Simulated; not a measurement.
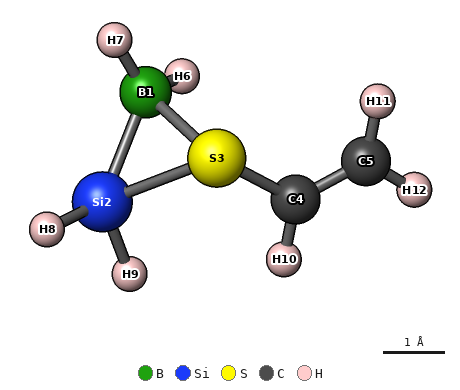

C$_{2}$H$_{7}$BSSi, before the relaxation. A ball-and-stick model, seen face on.

The start comes from PBE-D4/def2-SVP.

Level of theory: RKS PBE0-D4/def2-TZVP.

Input file:
```yaml
crystal:
  periodic: [false, false, false]
  atoms:
    - {symbol: B, position_ang: [0.177750, 1.573929, 0.797255]}
    - {symbol: Si, position_ang: [-1.678645, 1.217374, 0.238103]}
    - {symbol: S, position_ang: [-0.268529, -0.422988, 0.991435]}
    - {symbol: C, position_ang: [0.293496, -1.201091, -0.521000]}
    - {symbol: C, position_ang: [1.524649, -1.724131, -0.630844]}
    - {symbol: H, position_ang: [1.022408, 1.743648, -0.058720]}
    - {symbol: H, position_ang: [0.324601, 2.000730, 1.927478]}
    - {symbol: H, position_ang: [-2.880994, 1.165355, 1.140268]}
    - {symbol: H, position_ang: [-2.078431, 0.754708, -1.138325]}
    - {symbol: H, position_ang: [-0.447628, -1.268334, -1.333831]}
    - {symbol: H, position_ang: [2.266869, -1.654718, 0.180048]}
    - {symbol: H, position_ang: [1.821355, -2.239583, -1.557967]}
basis:
  gaussian: {orbitals: def2-TZVP}
hamiltonian: {xc: pbe0, dispersion: d4}
relax: {f_tol: 0.005, max_steps: 150}
```

Command:
```bash
dft run in.yaml --threads 4 --pin off --events-out ev --progress --plain --max-ram 10444MiB
```

Question: Where does the relaxation end?

Answer: The atom that moves furthest after the best rigid fit is H11 (1.49 Å). By element the largest moves are H 1.49 Å, C 0.56 Å, Si 0.33 Å, B 0.32 Å, S 0.25 Å. Some distances before and after: B1–S3 2.055 → 1.999 Å, Si2–S3 2.291 → 2.248 Å, S3–C4 1.791 → 1.767 Å, Si2–H9 1.506 → 1.483 Å. Among the angles between lasting bonds that change: S3–C4–C5 121.7° → 125.3°, S3–C4–H10 116.0° → 112.6°, S3–B1–H6 110.7° → 114.1°. Among other motions, torsion angles change about S3–C4 by about 65°. Over 25 geometry steps the energy falls by 3.30 kcal/mol. The largest force component goes from 0.52 to 0.0016 eV/Å.

History of the run:

```tsv
step	E − E(0), kcal/mol	largest force component, eV/Å
0	0.00	0.5199
1	-1.32	0.3134
2	-1.37	0.2670
3	-1.50	0.0695
4	-1.50	0.0276
5	-1.50	0.0156
6	-1.51	0.0077
7	-1.51	0.0283
8	-1.52	0.1750
9	-1.54	0.1287
10	-1.60	0.0729
11	-1.73	0.2485
12	-1.80	0.4322
13	-2.16	0.2758
14	-2.60	0.1940
15	-2.81	0.3099
16	-2.99	0.2199
17	-3.12	0.2288
18	-3.17	0.1289
19	-3.28	0.0645
20	-3.28	0.1062
21	-3.30	0.0326
22	-3.30	0.0159
23	-3.30	0.0093
24	-3.30	0.0065
25	-3.30	0.0016
```

Final geometry:

```xyz
12

B     0.3017    1.3281    0.9623
Si   -1.4219    1.1993    0.0331
S    -0.4600   -0.5122    1.1279
C     0.1452   -1.4744   -0.2253
C     1.2881   -1.2692   -0.8592
H     1.3327    1.3767    0.3638
H     0.2243    1.7981    2.0616
H    -2.7382    1.4674    0.6667
H    -1.6177    0.7136   -1.3549
H    -0.5099   -2.3028   -0.4732
H     1.9400   -0.4403   -0.6141
H     1.5927   -1.9395   -1.6546
```

The end point in the same view:

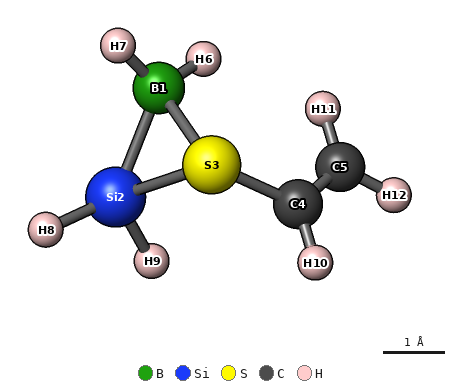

Timing: the PBE0-D4/def2-TZVP relaxation behind this (12 atoms in its input) needed 77 s on 4 threads of Intel Xeon Platinum 8488C. The host was shared, and the program was a development build.
